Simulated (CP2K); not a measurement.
# GaSiH4OF (SMILES [F][GaH][O][SiH3]) at PBE/TZV2P-MOLOPT-PBE-GTH (core potential)

What is the energy change on altering one bond length of GaSiH4OF at PBE/TZV2P-MOLOPT-PBE-GTH (core potential)? 

Program for the calculation: CP2K 2026.2.

## Step 1: The system as given

GaSiH4OF has 8 atoms, charge 0, and is taken as a singlet. SMILES: `[F][GaH][O][SiH3]`. Geometry: relaxed at PBE0-D4/def2-TZVP. This is one conformer, not always the lowest.

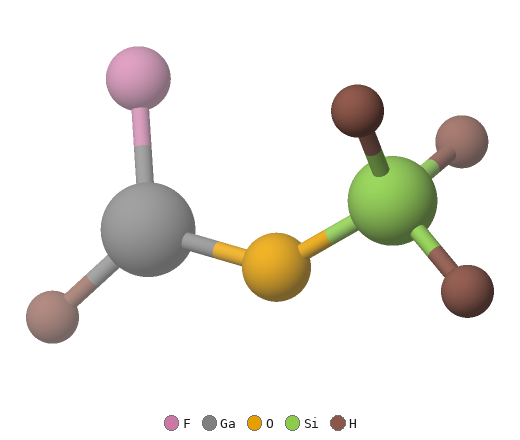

Viewed from a chosen angle; fluorine pink, gallium grey, oxygen amber, silicon green, hydrogen brown.

## Step 2: A single-point energy at PBE/TZV2P-MOLOPT-PBE-GTH (core potential)

The input, molecule.inp:

```
&GLOBAL
  PROJECT molecule
  RUN_TYPE ENERGY
  PRINT_LEVEL MEDIUM
&END GLOBAL

&FORCE_EVAL
  METHOD QUICKSTEP
  &DFT
    BASIS_SET_FILE_NAME BASIS_MOLOPT_UZH
    POTENTIAL_FILE_NAME POTENTIAL_UZH
    &QS
      METHOD GPW
      EPS_DEFAULT 1.0E-10
    &END QS
    &MGRID
      CUTOFF 400
      REL_CUTOFF 50
      NGRIDS 4
    &END MGRID
    &POISSON
      PERIODIC NONE
      POISSON_SOLVER MULTIPOLE
    &END POISSON
    ! self-consistent field
    &SCF
      SCF_GUESS ATOMIC
      EPS_SCF 1.0E-06
      MAX_SCF 80
      ADDED_MOS 10
      &DIAGONALIZATION
        ALGORITHM STANDARD
      &END DIAGONALIZATION
      &MIXING
        METHOD BROYDEN_MIXING
        ALPHA 0.3
        NBUFFER 8
      &END MIXING
    &END SCF
    ! exchange and correlation
    &XC
      &XC_FUNCTIONAL PBE
      &END XC_FUNCTIONAL
    &END XC
    ! extra output
    &PRINT
      &MOMENTS
        PERIODIC F
        REFERENCE COM
        MAX_MOMENT 1
      &END MOMENTS
      &MO ON
        ENERGIES T
        OCCUPATION_NUMBERS T
        NDIGITS 6
        &EACH
          QS_SCF 0
        &END EACH
        ADD_LAST NUMERIC
      &END MO
      &HIRSHFELD OFF
      &END HIRSHFELD
    &END PRINT
  &END DFT
  &SUBSYS
    ! box in angstrom
    &CELL
      ABC 11.6 10.9 10.4
      PERIODIC NONE
    &END CELL
    &COORD
      F      0.857100     1.472000     1.846200
      Ga     1.323900     1.220200     0.177500
      O      0.322200     0.024800    -0.644000
      Si    -0.952800    -0.945800    -0.299100
      H      2.493100     1.984200    -0.463100
      H     -1.287500    -1.717200    -1.523200
      H     -0.618600    -1.894300     0.796900
      H     -2.137300    -0.143800     0.108800
    &END COORD
    &TOPOLOGY
      &CENTER_COORDINATES
      &END CENTER_COORDINATES
    &END TOPOLOGY
    &KIND F
      BASIS_SET TZV2P-MOLOPT-PBE-GTH-q7
      POTENTIAL GTH-PBE-q7
    &END KIND
    &KIND Ga
      BASIS_SET TZV2P-MOLOPT-PBE-GTH-q13
      POTENTIAL GTH-PBE-q13
    &END KIND
    &KIND O
      BASIS_SET TZV2P-MOLOPT-PBE-GTH-q6
      POTENTIAL GTH-PBE-q6
    &END KIND
    &KIND Si
      BASIS_SET TZV2P-MOLOPT-PBE-GTH-q4
      POTENTIAL GTH-PBE-q4
    &END KIND
    &KIND H
      BASIS_SET TZV2P-MOLOPT-PBE-GTH-q1
      POTENTIAL GTH-PBE-q1
    &END KIND
  &END SUBSYS
&END FORCE_EVAL
```

Run with:

```console
OMP_NUM_THREADS=1 cp2k.psmp molecule.inp > molecule.out
```

The log of the run:

```text
CP2K| version string:                                       CP2K version 2026.2
[...]
 GLOBAL| Method name                                                        CP2K
[...]
 GLOBAL| Run type                                                         ENERGY
[...]
 DFT| Spin restricted Kohn-Sham (RKS) calculation                            RKS
 DFT| Multiplicity                                                             1
[...]
 DFT| Charge                                                                   0
[...]
 FUNCTIONAL| PBE:
 QS| Method:                                                                 GPW
[...]
 QS| Density cutoff [a.u.]:                                                200.0
[...]
 QS| Relative density cutoff [a.u.]:                                        25.0
[...]
                             - Atoms:                                          8
[...]
                             - Spherical basis functions:                    184
[...]
 Number of electrons:                                                         34
[...]
     1 NoMix/Diag. 0.30E+00    1.6     1.33079658      -120.7698355448 -1.21E+02
[...]
    25 Broy./Diag. 0.30E+00    1.7     0.00000073      -121.2005997933  1.12E-06
  *** SCF run converged in    25 steps ***
[...]
  Overlap energy of the core charge distribution:               0.00000026321203
  Self energy of the core charge distribution:               -219.07243778248443
  Core Hamiltonian energy:                                     63.50932814720917
  Hartree energy:                                              55.38382933236527
  Exchange-correlation energy:                                -21.02131975361625
  Total energy:                                              -121.20059979331420
[...]
                     Mulliken Population Analysis
 #  Atom  Element  Kind  Atomic population                           Net charge
       1     F        1          7.435683                             -0.435683
       2     Ga       2         12.132249                              0.867751
       3     O        3          6.658043                             -0.658043
       4     Si       4          3.453361                              0.546639
       5     H        5          1.039266                             -0.039266
       6     H        5          1.092915                             -0.092915
       7     H        5          1.093922                             -0.093922
       8     H        5          1.094562                             -0.094562
 # Total charge                             34.000000                 -0.000000
[...]
  Dipole moment [Debye]
    X=  0.1174277E+01 Y=  0.4985686E+00 Z= -0.1343284E+01  Total=      1.8525413
 ENERGY| Total FORCE_EVAL ( QS ) energy [hartree]           -121.200599793314197
[...]
```

It took 46 s on 1 thread of Arm Neoverse V2, shared host; peak memory 1.7 GiB.

## Step 3: The distorted shape

The input, calc.inp:

```
&GLOBAL
    PROJECT calc
    RUN_TYPE ENERGY
    PRINT_LEVEL MEDIUM
&END GLOBAL
&FORCE_EVAL
    METHOD QS
    &DFT
        BASIS_SET_FILE_NAME BASIS_MOLOPT_UZH
        POTENTIAL_FILE_NAME POTENTIAL_UZH
        CHARGE 0
        MULTIPLICITY 1
        &QS
            METHOD GPW
            EPS_DEFAULT 1.0E-10
        &END QS
        &MGRID
            CUTOFF 400
            REL_CUTOFF 50
            NGRIDS 4
        &END MGRID
        &POISSON
            PERIODIC NONE
            POISSON_SOLVER MULTIPOLE
        &END POISSON
        &SCF
            SCF_GUESS ATOMIC
            EPS_SCF 1.0E-06
            MAX_SCF 80
            ADDED_MOS 5
            &DIAGONALIZATION
                ALGORITHM STANDARD
            &END DIAGONALIZATION
            &MIXING
                METHOD BROYDEN_MIXING
                ALPHA 0.3
                NBUFFER 8
            &END MIXING
        &END SCF
        &XC
            &XC_FUNCTIONAL PBE
            &END XC_FUNCTIONAL
        &END XC
        &PRINT
            &MOMENTS
                PERIODIC F
                REFERENCE COM
                MAX_MOMENT 1
            &END MOMENTS
            &MO ON
                ENERGIES T
                OCCUPATION_NUMBERS T
                NDIGITS 6
                &EACH
                    QS_SCF 0
                &END EACH
                ADD_LAST NUMERIC
            &END MO
            &HIRSHFELD OFF
            &END HIRSHFELD
        &END PRINT
    &END DFT
    &SUBSYS
        &CELL
            ABC [angstrom] 11.8 11 10.3
            PERIODIC NONE
        &END CELL
        &COORD
            UNIT bohr
            F      1.9811473     3.0568418     3.3910323
            Ga     2.8632715     2.5810087     0.2376463
            O      0.9703328     0.3220301    -1.3147637
            Si    -1.8005311    -1.7873030    -0.5652171
            H      5.0727392     4.0247595    -0.9729123
            H     -2.4330224    -3.2450377    -2.8784308
            H     -1.1689846    -3.5797082     1.5059227
            H     -4.0389116    -0.2717426     0.2056022
        &END COORD
        &TOPOLOGY
            &CENTER_COORDINATES
            &END CENTER_COORDINATES
        &END TOPOLOGY
        &KIND F
            BASIS_SET TZV2P-MOLOPT-PBE-GTH-q7
            POTENTIAL GTH-PBE-q7
        &END KIND
        &KIND Ga
            BASIS_SET TZV2P-MOLOPT-PBE-GTH-q13
            POTENTIAL GTH-PBE-q13
        &END KIND
        &KIND O
            BASIS_SET TZV2P-MOLOPT-PBE-GTH-q6
            POTENTIAL GTH-PBE-q6
        &END KIND
        &KIND Si
            BASIS_SET TZV2P-MOLOPT-PBE-GTH-q4
            POTENTIAL GTH-PBE-q4
        &END KIND
        &KIND H
            BASIS_SET TZV2P-MOLOPT-PBE-GTH-q1
            POTENTIAL GTH-PBE-q1
        &END KIND
    &END SUBSYS
&END FORCE_EVAL
```

Run with:

```console
OMP_NUM_THREADS=1 cp2k.psmp -i calc.inp -o calc.out
```

The log of the run, cut to the lines that bear on the results:

```text
CP2K| version string:                                       CP2K version 2026.2
[...]
 GLOBAL| Method name                                                        CP2K
[...]
 GLOBAL| Run type                                                         ENERGY
[...]
 DFT| Spin restricted Kohn-Sham (RKS) calculation                            RKS
 DFT| Multiplicity                                                             1
[...]
 DFT| Charge                                                                   0
[...]
 FUNCTIONAL| PBE:
 QS| Method:                                                                 GPW
[...]
 QS| Density cutoff [a.u.]:                                                200.0
[...]
 QS| Relative density cutoff [a.u.]:                                        25.0
[...]
                             - Atoms:                                          8
[...]
                             - Spherical basis functions:                    184
[...]
 Number of electrons:                                                         34
[...]
     1 NoMix/Diag. 0.30E+00    1.4     1.32343761      -120.7008645879 -1.21E+02
[...]
    24 Broy./Diag. 0.30E+00    1.8     0.00000074      -121.1810830229  6.22E-07
  *** SCF run converged in    24 steps ***
[...]
  Overlap energy of the core charge distribution:               0.00000025736205
  Self energy of the core charge distribution:               -219.07243778248443
  Core Hamiltonian energy:                                     63.22919484449899
  Hartree energy:                                              55.60009380228767
  Exchange-correlation energy:                                -20.93793414454006
  Total energy:                                              -121.18108302287581
[...]
                     Mulliken Population Analysis
 #  Atom  Element  Kind  Atomic population                           Net charge
       1     F        1          7.438994                             -0.438994
       2     Ga       2         12.161454                              0.838546
       3     O        3          6.751944                             -0.751944
       4     Si       4          3.377614                              0.622386
[...]
  Dipole moment [Debye]
    X=  0.1276559E+00 Y= -0.3911646E+00 Z= -0.1288395E+01  Total=      1.3525043
 ENERGY| Total FORCE_EVAL ( QS ) energy [hartree]           -121.181083022875811
[...]
```

Run time: 44 s. Hardware: 1 thread of Arm Neoverse V2, shared host; peak memory 1.7 GiB.

## Step 4: Summary of results

Level: PBE/TZV2P-MOLOPT-PBE-GTH (core potential).

| quantity | value |
| --- | --- |
| first shape: total energy | -121.20060 Eh |
| first shape: dipole moment | 1.85 D |
| first shape: HOMO energy | -7.41 eV |
| first shape: LUMO energy | -2.02 eV |
| first shape: HOMO–LUMO gap | 5.39 eV |
| distorted shape: total energy | -121.18108 Eh |
| distorted shape: dipole moment | 1.35 D |
| distorted shape: HOMO energy | -7.30 eV |
| distorted shape: LUMO energy | -1.97 eV |
| distorted shape: HOMO–LUMO gap | 5.34 eV |
| energy change with the O3–Si4 bond stretched from 1.639 to 1.885 Å | 0.531 eV |

In words: With the O3–Si4 bond stretched from 1.639 to 1.885 Å the energy rises by 0.53 eV (12.2 kcal/mol). The first shape isn't relaxed at this level, so the change isn't measured from a minimum.
